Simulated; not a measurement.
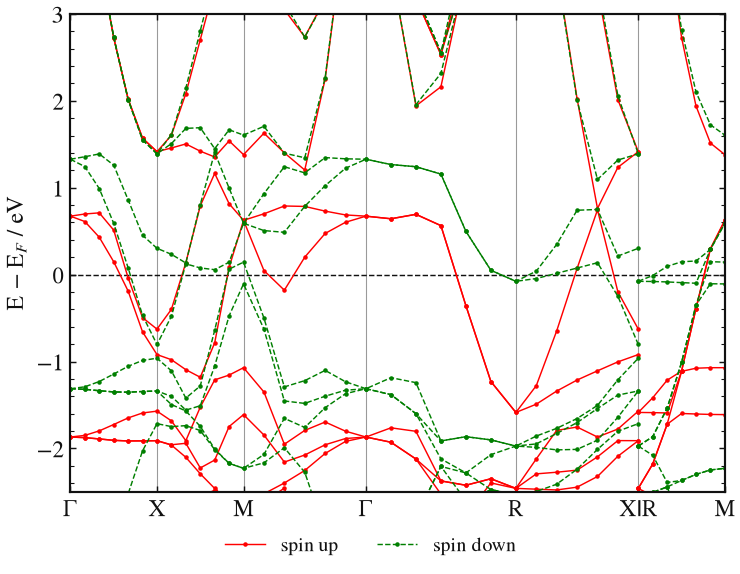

Band structure. Energies are counted from the Fermi level. The path has few k points, so lines between them are rough.

### Which Bravais lattice do the labels of the path belong to?

A simple cubic lattice: the path Γ–X–M–Γ–R–X|R–M runs through the special points of its Brillouin zone.

Calculation on HfCo, space group Pm-3m (No. 221), 2 atoms in the cell, CsCl type.

Method: DFT PBE, scalar-relativistic, plane waves, PAW, spin-polarised, 10×10×10 k mesh, Gaussian smearing of 0.05 eV.

### Metal, semiconductor or insulator?

A metal: bands cross the Fermi level along this path.

Spin-orbit coupling is left out, which matters for Hf.

Cost: the run behind this (2 SCF iterations) took 33 s of wall time on 4 threads of Intel Xeon 6975P-C (Granite Rapids). Shared host; development build.
